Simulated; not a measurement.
FH3O3Ti

Input

```
crystal:
  periodic: [false, false, false]
  atoms:
    - {symbol: F, position_ang: [0.520732, 0.975219, -1.714717]}
    - {symbol: O, position_ang: [-1.043847, 1.105716, 0.699415]}
    - {symbol: O, position_ang: [1.622010, -0.003961, 0.778233]}
    - {symbol: O, position_ang: [-0.483108, -1.451703, -0.594100]}
    - {symbol: Ti, position_ang: [0.149713, 0.159274, -0.206989]}
    - {symbol: H, position_ang: [-1.625347, 1.839200, 0.480731]}
    - {symbol: H, position_ang: [2.229742, -0.745292, 0.855014]}
    - {symbol: H, position_ang: [-1.277695, -1.935453, -0.353287]}
basis:
  gaussian: {orbitals: def2-TZVPD}
hamiltonian: {xc: pbe0}
output: {forces: true, orbitals: {seedname: orbitals}}
```

Launched as:

```sh
dft run input.yaml --threads 2 --pin off --max-ram 5220MiB --events-out events.jsonl --progress --plain --runs-dir runs
```

Geometry: PBE0-D4/def2-SVP.

These are results of isolated molecule in a Gaussian basis; Kohn-Sham density functional theory, functional PBE0, not measurements.

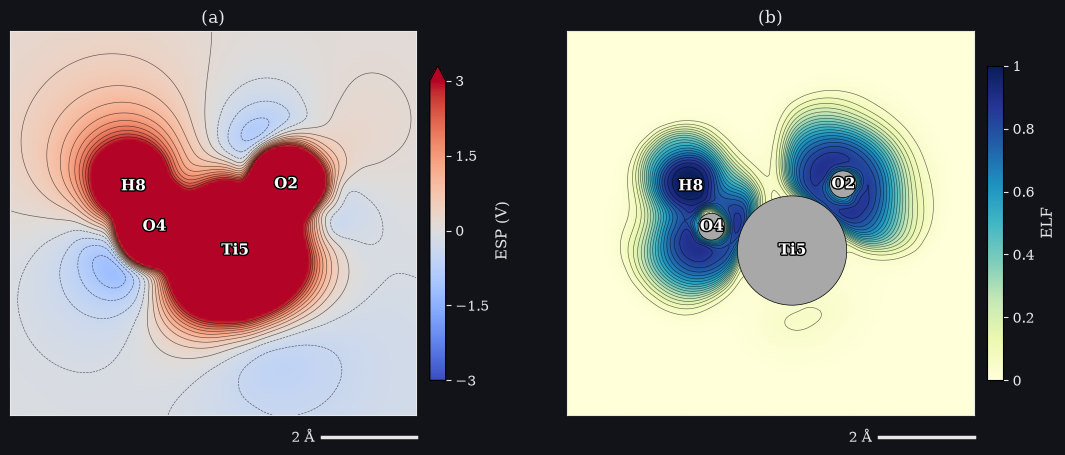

Figure 1. (a) electrostatic potential; (b) ELF on the plane of atoms Ti5, O4 and H8. Grey discs cover the atomic cores in the ELF map.

> Interpret the plot.

Atoms in the plane: O, Ti and H. Ti–O (1.77 Å): the ELF peaks at about 0.85 in the valence shell of O, 0.5 Å from its nucleus, and is about 0.25 at the midpoint. O–H (0.96 Å): the ELF climbs to about 1 towards the hydrogen, as it does in any bond to H; an ordinary covalent bond to hydrogen. In this plane, outside the dense part of the molecule, the potential is most negative (−1.2 V) near O4.

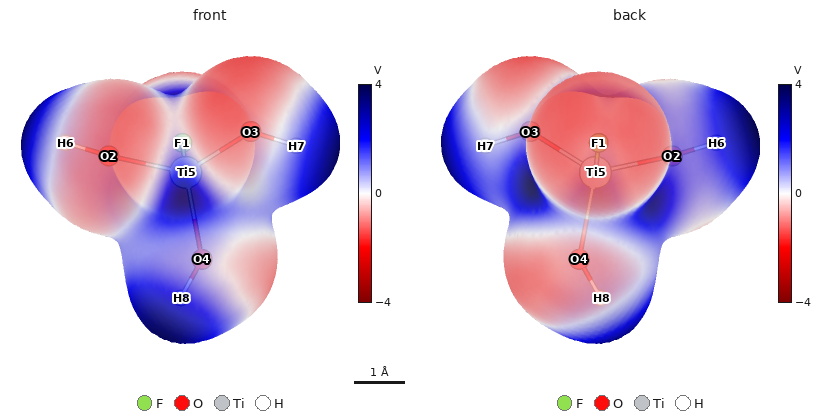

Figure 2. The molecular electrostatic potential painted on the density surface at 0.004 e/bohr³, seen from the front and from behind; red is negative and blue positive.

> Where is the surface potential most negative and most positive?

The most negative region (about −1.4 V) lies over O3, the most positive (about +3.9 V) over Ti5, H6 and H8. O3 is a likely acceptor of a hydrogen bond.

> How polar is the molecule by this calculation?

Its dipole moment is 2.11 D.

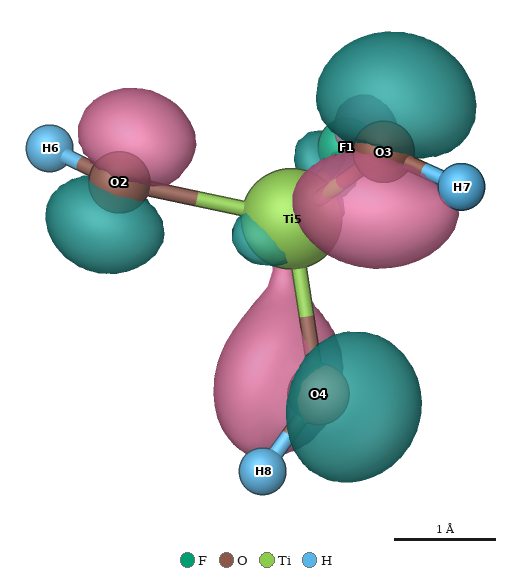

Figure 3. The HOMO−1 at ±0.15 Å⁻³ᐟ² (teal and pink are the two phases), seen at a tilt.

> Describe this orbital and give its energy.

It lies mainly on O3 (about 40 %), O4 (about 30 %), O2 (about 15 %) and Ti5 (about 10 %); largely a combination of lone pairs on O3, O4 and O2. Its energy is −9.46 eV.

Cost: the run behind this (8 atoms in its input) took 5.7 s on 2 threads of Intel Xeon 6975P-C (Granite Rapids). The host was shared with other jobs. The program was a development build.
